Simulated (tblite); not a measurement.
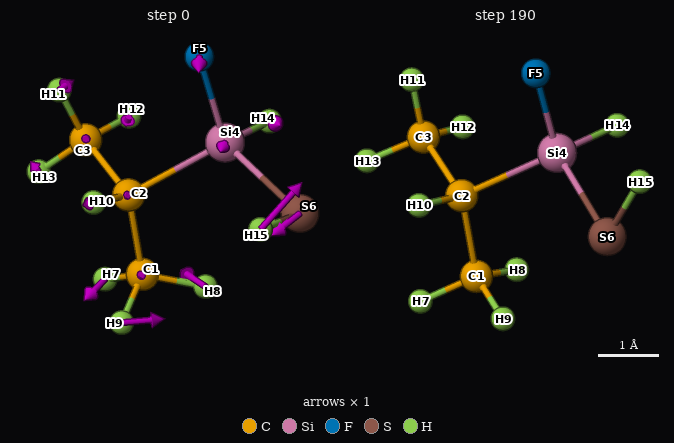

The structure of C₃H₉FSSi before (left) and after (right) a relaxation, at one scale. The purple arrows give the displacements, at their true length.

Style: ball-and-stick. Shown from a free direction.

Computed with tblite 0.8.0, GFN2-xTB geometry optimisation, gas phase. 

Q: What changed between the two?

A: Over 190 geometry steps the energy falls by 14.9 kcal/mol. The atom that moves furthest after the best rigid fit is H15 (1.07 Å). By element the largest moves are H 1.07 Å, S 0.73 Å, F 0.40 Å, Si 0.30 Å, C 0.14 Å. Among the contacts that change: S6–H15 1.405 → 1.323 Å, Si4–F5 1.697 → 1.617 Å, C1–H7 1.126 → 1.089 Å, C1–C2 1.495 → 1.529 Å. Bond angles that change, for instance: Si4–S6–H15 109.9° → 95.3°, C3–C2–Si4 105.0° → 111.1°, C2–Si4–H14 111.6° → 116.8°. Among other motions, groups turn about Si4–S6 by about 90°, C1–C2 by about 50°, C2–C3 by about 20°.

Run time: the GFN2-xTB geometry optimisation behind this (15 atoms in its input) needed 2 s on one thread of Arm Neoverse N1, with a peak memory of 0.18 GiB. The host was shared, so the time is rough.
